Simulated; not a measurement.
## Run report: H2O, geometry relaxation

- system: H2O
- method: RKS CAM-B3LYP-D4/def2-SVPD

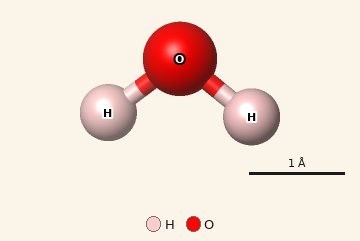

*The input geometry (ball-and-stick view, seen at a tilt).*

The input:
```yaml
crystal:
  periodic: [false, false, false]
  atoms:
    - { symbol: H, position_ang: [-0.004442, 0.0, -0.009228] }
    - { symbol: O, position_ang: [-0.003186, 0.0, 0.962675] }
    - { symbol: H, position_ang: [0.937628, 0.0, 1.206553] }
basis:
  gaussian: { orbitals: def2-SVPD }
hamiltonian:
  xc: { name: CAM-B3LYP }
  dispersion: d4
output:
  forces: true
relax:
  f_tol: 0.003
  max_steps: 120
```

Launch command:
```bash
dft run input.yaml --threads 1 --pin off --max-ram 2560MiB --backend cpu --events-out ev --progress --plain --runs-dir out
```

What the program printed:
```
The last accepted step is kept in [file] (removed where the run ends without a failure and the disk answers)
Engine: dft, aarch64-unknown-linux-gnu
Functional definition: CAM-B3LYP
  parameter alpha = 0.19
  parameter beta = 0.46
  parameter omega = 0.33/bohr
  parameter ac = 0.81
  exchange = (1 - alpha - beta)*b88_x + beta*b88_x_sr(omega) + alpha*exact_x + beta*exact_x_lr(omega)
  correlation = (1 - ac)*vwn5_c + ac*lyp_c
313 factors; their error is unknown
166 factors; integrals over basis functions are off by at most 1.3e-6 eV
mean field evaluation 1: about -2074.0797 eV, gradient 4.5e1 eV
mean field evaluation 2: about -2071.0309 eV, gradient 6.2e1 eV
mean field evaluation 4: about -2077.6451 eV, gradient 2.0e-1 eV
mean field evaluation 8: about -2077.6489 eV, gradient 1.4e-2 eV
mean field -2077.64893580 eV, -76.3521901095 hartree, gradient 1.4e-5 eV, S^2 0.000000; 0 other end points of the search recorded, 0 dependent functions left out
the calculation of the forces begins
reference -2077.64902053 eV, -76.3521932235 hartree; 5, 5 occupied and 34, 34 virtual orbitals, 313 factors
relax step   1: F+E_penalty+E_count = -2077.65303951 eV  Δ(F+E_penalty+E_count) = +0.000e0 eV  max|allowed force component| = 5.099e-1 eV/Å  Δτ_max = 0.0000 Å  (23 SCF iters, accepted)
these checks for a lower state are left out or cut short: starts, cluster_reference, orbital_swaps, neighbouring_geometries, increment
313 factors; their error is unknown
166 factors; integrals over basis functions are off by at most 1.3e-6 eV
mean field evaluation 16: about -2077.6496 eV, gradient 1.1e-3 eV
mean field -2077.65315349 eV, -76.3523451068 hartree, gradient 5.6e-6 eV, S^2 0.000000; 0 other end points of the search recorded, 0 dependent functions left out
the calculation of the forces begins
reference -2077.65323824 eV, -76.3523482213 hartree; 5, 5 occupied and 34, 34 virtual orbitals, 313 factors
relax step   2: F+E_penalty+E_count = -2077.65723580 eV  Δ(F+E_penalty+E_count) = -4.196e-3 eV  max|allowed force component| = 1.761e-1 eV/Å  Δτ_max = 0.0044 Å  (28 SCF iters, accepted)
these checks for a lower state are left out or cut short: starts, cluster_reference, orbital_swaps, neighbouring_geometries, increment
313 factors; their error is unknown
166 factors; integrals over basis functions are off by at most 1.2e-6 eV
mean field -2077.65375252 eV, -76.3523671209 hartree, gradient 5.5e-6 eV, S^2 0.000000; 0 other end points of the search recorded, 0 dependent functions left out
the calculation of the forces begins
reference -2077.65383730 eV, -76.3523702366 hartree; 5, 5 occupied and 34, 34 virtual orbitals, 313 factors
relax step   3: F+E_penalty+E_count = -2077.65782461 eV  Δ(F+E_penalty+E_count) = -5.888e-4 eV  max|allowed force component| = 2.911e-2 eV/Å  Δτ_max = 0.0032 Å  (28 SCF iters, accepted)
these checks for a lower state are left out or cut short: starts, cluster_reference, orbital_swaps, neighbouring_geometries, increment
313 factors; their error is unknown
166 factors; integrals over basis functions are off by at most 1.2e-6 eV
mean field evaluation 32: about -2077.6502 eV, gradient 7.7e-5 eV
mean field -2077.65383470 eV, -76.3523701411 hartree, gradient 5.5e-6 eV, S^2 0.000000; 0 other end points of the search recorded, 0 dependent functions left out
the calculation of the forces begins
reference -2077.65391952 eV, -76.3523732578 hartree; 5, 5 occupied and 34, 34 virtual orbitals, 313 factors
relax step   4: F+E_penalty+E_count = -2077.65790515 eV  Δ(F+E_penalty+E_count) = -8.054e-5 eV  max|allowed force component| = 1.468e-3 eV/Å  Δτ_max = 0.0021 Å  (29 SCF iters, accepted)
```

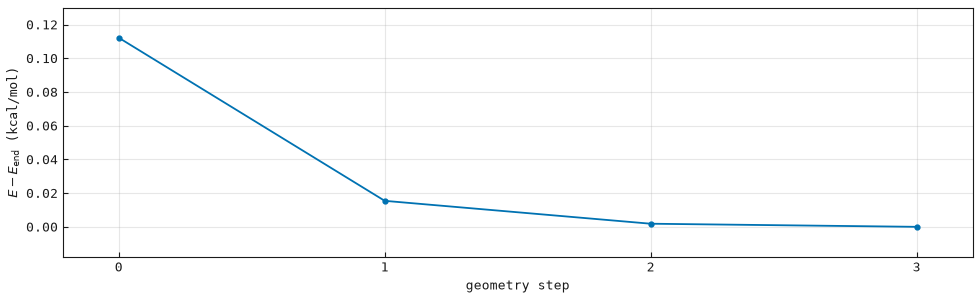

*Progress of the relaxation, step by step (the first geometry is step 0 here and step 1 in the log).*

The atom that moves furthest after the best rigid fit is O2 (0.009 Å). Largest moves by element: O 0.009 Å, H 0.005 Å. Among the contacts that change: H1–O2 0.972 → 0.963 Å. The energy falls by 0.11 kcal/mol in 3 geometry steps. The largest force component goes from 0.51 to 0.0015 eV/Å. (Atoms are counted from 1 in the order of the input.)

```
313 factors; their error is unknown
166 factors; integrals over basis functions are off by at most 1.2e-6 eV
mean field -2077.65383470 eV, -76.3523701411 hartree, gradient 9.4e-6 eV, S^2 0.000000; 1 other end points of the search recorded, 0 dependent functions left out
the calculation of the forces begins
reference -2077.65391952 eV, -76.3523732578 hartree; 5, 5 occupied and 34, 34 virtual orbitals, 313 factors
Total energy: -2077.65798996 eV, -76.3525228438 hartree
Atom 0 at    -0.007352    -0.000000    -0.005473 Å, force     0.000409     0.000000     0.001468 eV/Å
Atom 1 at     0.004087    -0.000000     0.957039 Å, force     0.000910    -0.000000    -0.000705 eV/Å
Atom 2 at     0.933265     0.000000     1.208433 Å, force    -0.001319     0.000000    -0.000763 eV/Å
Dipole moment:     0.314696     0.000000    -0.243847 e Å
```

Trajectory as extended XYZ (Å, eV, eV/Å), 4 frames, from step=1 to step=4:
```
3
Properties=species:S:1:pos:R:3:forces:R:3 step=1 energy=-2077.65304
H    -0.0044    0.0000   -0.0092   -0.0601   0.0000   0.4491
O    -0.0032    0.0000    0.9627    0.5099   0.0000  -0.3951
H     0.9376    0.0000    1.2066   -0.4499   0.0000  -0.0540
3
Properties=species:S:1:pos:R:3:forces:R:3 step=2 energy=-2077.65724
H    -0.0041    0.0000   -0.0051   -0.0536   0.0000   0.1126
O     0.0003    0.0000    0.9600    0.1761   0.0000  -0.1365
H     0.9337    0.0000    1.2051   -0.1225   0.0000   0.0238
3
Properties=species:S:1:pos:R:3:forces:R:3 step=3 energy=-2077.65782
H    -0.0056    0.0000   -0.0044   -0.0266   0.0000  -0.0134
O     0.0028    0.0000    0.9580    0.0203   0.0000  -0.0157
H     0.9327    0.0000    1.2064    0.0063   0.0000   0.0291
3
Properties=species:S:1:pos:R:3:forces:R:3 step=4 energy=-2077.65791
H    -0.0074    0.0000   -0.0055    0.0004   0.0000   0.0015
O     0.0041    0.0000    0.9570    0.0009   0.0000  -0.0007
H     0.9333    0.0000    1.2084   -0.0013   0.0000  -0.0008
```

Key numbers:

| quantity | value |
| --- | --- |
| outcome | converged |
| total energy | −2077.6580 eV |
| mean-field energy | −2077.6539 eV |
| largest force (length of the vector) at the end | 0.002 eV/Å |
| hardware | 1 thread of Arm Neoverse N1, 98 GiB of memory available, shared host |
| wall time | 3.1 s |
| peak memory | 0.083 GiB |
